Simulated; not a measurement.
# BCO (doublet): inputs that go wrong at distance C1–B2 = 1.375 Å

2 inputs are run for BCO (doublet) as typed; the log has to tell whether the result can be used and what must change.

Computed with an electronic-structure code, Gaussian basis. Level: the settings change from run to run.

### 1 The system

The geometry derives from a PBE0/def2-TZVP stationary point (not a proven minimum). One bond is set to the value named and the two fragments are kept rigid.

3 atoms, charge 0, spin multiplicity 2.

Atoms are counted from 1 here; the program's logs count them from 0.

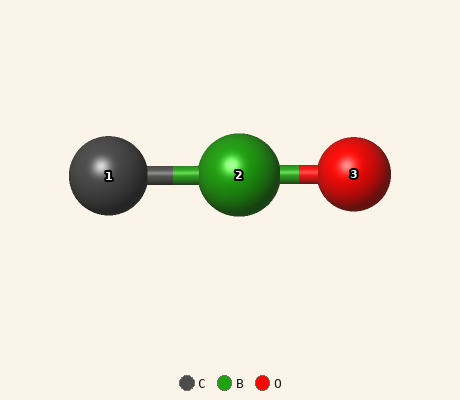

The geometry (carbon dark grey, boron green, oxygen red); atoms are numbered from 1 in the order of the file.

### 2 Input 1

The input, in.yaml:

```yaml
crystal:
  periodic: [false, false, false]
  atoms:
    - {symbol: C, position_ang: [0.000000, 0.000000, 1.319300]}
    - {symbol: B, position_ang: [0.000000, 0.000000, -0.055700]}
    - {symbol: O, position_ang: [0.000000, 0.000000, -1.263600]}
basis:
  gaussian: {orbitals: cc-pVDZ, point_charges: [{charge: -0.50, position_ang: [3.138, -0.920, -0.919]}]}
correlation: {method: fic_mrcisd_q, electrons: outside_noble_gas, active_space: {window: {electrons: 3, orbitals: 3}}}
magnetization: {spin_polarized: true, initial_magnetization: 1}
```

The run is started by

```console
$ dft run in.yaml --threads 1 --pin off --events-out ev --progress --plain --max-ram 2393MiB
```

The log of the run:

```text
Error: invalid value for `correlation.active_space`: it starts from restricted Hartree–Fock orbitals; set hamiltonian.xc: hf without magnetization.spin_polarized
```

Wall time 0.03 s (1 thread of Intel Xeon Platinum 8488C, shared host).

What is wrong: The run was refused. An active space is asked on unrestricted orbitals. Fix: drop spin_polarized: true.

### 3 Input 2

The input, in.yaml:

```yaml
crystal:
  periodic: [false, false, false]
  atoms:
    - {symbol: C, position_ang: [0.000000, 0.000000, 1.319300]}
    - {symbol: B, position_ang: [0.000000, 0.000000, -0.055700]}
    - {symbol: O, position_ang: [0.000000, 0.000000, -1.263600]}
basis:
  gaussian: {orbitals: cc-pVDZ}
magnetization: {spin_polarized: false, initial_magnetization: 1}
correlation: {method: caspt2, electrons: valence}
```

The command is unchanged.

The log of the run:

```text
Error: YAML parse error: error: line 10 column 23: unknown variant `caspt2`, expected one of mp2, rpa, ccsd, ccsd_t, bccd, bccd_t, ccsdt, ccsdt_q, ccsdt_q_b, ccsdtq, fci, sc_nevpt2, fic_nevpt4_sd, fic_mrcisd_q, fic_mrcisd_q_relaxed
  --> <input>:10:23
   |
 8 |   gaussian: {orbitals: cc-pVDZ}
 9 | magnetization: {spin_polarized: false, initial_magnetization: 1}
10 | correlation: {method: caspt2, electrons: valence}
   |                       ^ unknown variant `caspt2`, expected one of mp2, rpa, ccsd, ccsd_t, bccd, bccd_t, ccsdt, ccsdt_q, ccsdt_q_b, ccsdtq, fci, sc_nevpt2, fic_nevpt4_sd, fic_mrcisd_q, fic_mrcisd_q_relaxed
```

Run time: 0.03 s. Hardware: 1 thread of Intel Xeon Platinum 8488C, shared host.

Diagnosis: The run was refused. The method's name isn't one that the program knows. To mend it, name one from the list in the message.

### 4 How the runs ended

```csv
input,level,ended,cause,time
1,"MRCISD+Q(3,3)/cc-pVDZ",refused,an active space is asked on unrestricted orbitals,0.03 s
2,'caspt2'/cc-pVDZ,refused,the method's name isn't one that the program knows,0.03 s
```

2 refused.
